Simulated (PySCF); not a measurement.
# Run report: C$_{3}$HClF (charge +1), excited-state calculation

C$_{3}$HClF, charge +1, SMILES Fc1c[c+]1Cl, computed with TDA (B3LYP)/6-31G*, RKS (PySCF 2.14.0).

The geometry comes from this level: GFN2-xTB.

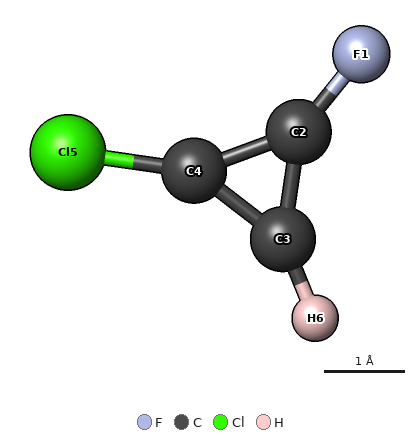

*The structure as given in the input (ball-and-stick view, seen on its broad side; atoms are numbered from 1 in the order of the input).*

Input file (job.py)
```python
# Fc1c[c+]1Cl
from pyscf import gto, dft, tdscf

mol = gto.M(
    atom='''
F      0.071280    -2.041020    -0.358240
C      0.054580    -0.807250    -0.098410
C      0.411420     0.232150     0.717050
C     -0.349060     0.497920    -0.444220
Cl    -1.099560     1.531580    -1.417380
H      0.911330     0.586630     1.601200
''',
    spin=0,
    basis='6-31g*',
    max_memory=1860,
    verbose=3,
    charge=1,
)

myscf = dft.RKS(mol)
myscf.xc = 'b3lyp'
myscf.conv_tol = 1e-10
myscf.grids.level = 7
myscf.kernel()
if not myscf.converged:
    myscf = myscf.newton().run(myscf.mo_coeff, myscf.mo_occ)

energy = myscf.e_tot
print('Final energy', energy)

td = tdscf.TDA(myscf)
td.nstates = 3
td.kernel()
td.analyze()
roots = td.e * 27.211386
osc = td.oscillator_strength()
print('state   eV      nm      f')
for i, (w, f) in enumerate(zip(roots, osc), 1):
    print('%3d %9.4f %8.1f %9.5f' % (i, w, 1239.842 / w, f))
```

Run as:
```bash
OMP_NUM_THREADS=1 python job.py
```

The program's output
```
converged SCF energy = -674.535670440885
Final energy -674.5356704408852
Excitation energies (eV)
[5.50498883 6.59669277 7.25125803]

** Singlet excitation energies and oscillator strengths **
state   eV      nm      f
  1    5.5050    225.2   0.00004
  2    6.5967    187.9   0.00150
  3    7.2513    171.0   0.26772
```

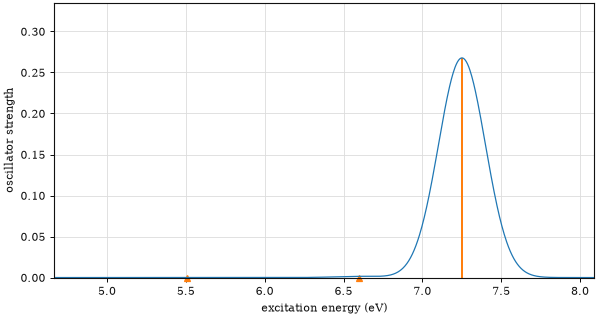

*Computed excitations as sticks (degenerate states added up, dark ones marked on the axis), with a Gaussian envelope of 0.35 eV full width at half maximum, scaled to the tallest.*

Of the 3 states the lowest lies at 5.50 eV (f = 0.000); the strongest line is at 7.25 eV, or 171 nm (f = 0.268).

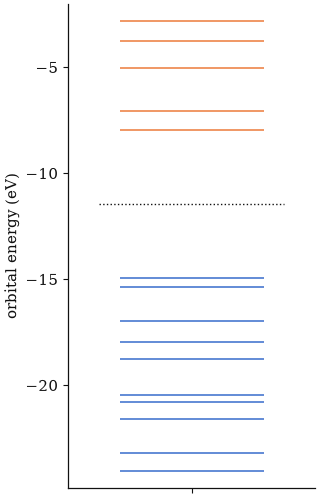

*Orbital energies near the frontier; the dotted line parts filled from empty levels, and levels within 0.02 eV of each other stand side by side.*

Highest filled −14.95 eV, lowest empty −7.96 eV, 6.99 eV apart.

Key numbers

```csv
quantity,value
outcome,converged
total energy,−674.535670 hartree
basis functions,76
HOMO,−14.95 eV
LUMO,−7.96 eV
lowest excitation,5.50 eV
hardware,"1 thread of Intel Xeon @ 2.50GHz (Skylake/Cascade Lake), 189 GiB of memory available, shared host"
wall time,4.6 min
peak memory,0.87 GiB
```

The record of the run, not the program, notes: dipole of an ion depends on the origin.
